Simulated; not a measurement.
# States layer by layer in 2H-TaSSe bilayer, 2H (AA')

The density of states of 2H-TaSSe bilayer, 2H (AA'), projected onto the atoms of each layer (LDA, 18 × 18 k-points in the plane). Symbols along the top name the layers, the dashed line is the Fermi level. The brightest or darkest 1 % of values share one colour.

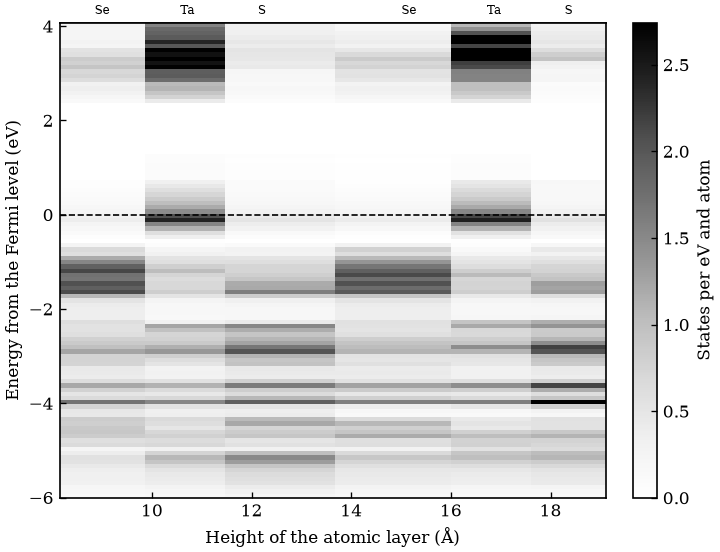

Within 1 eV of the Fermi level the Ta layers at 10.7 and 16.9 Å have the most states, 0.74 per eV and atom, and the S layer at 12.2 Å the fewest, 0.21. Only some of the empty bands were computed, so the map stops below the last of them and may lack states near its top. Spin–orbit coupling is left out. Whether such a sheet can be made isn't tested here.

Run time: 28 s on 4 threads of Intel Xeon Platinum 8488C (Sapphire Rapids), shared host (SCF, bands and DOS, LDA, TaSeS, 6 atoms, k-mesh 18×18×1, cutoff 420 eV).
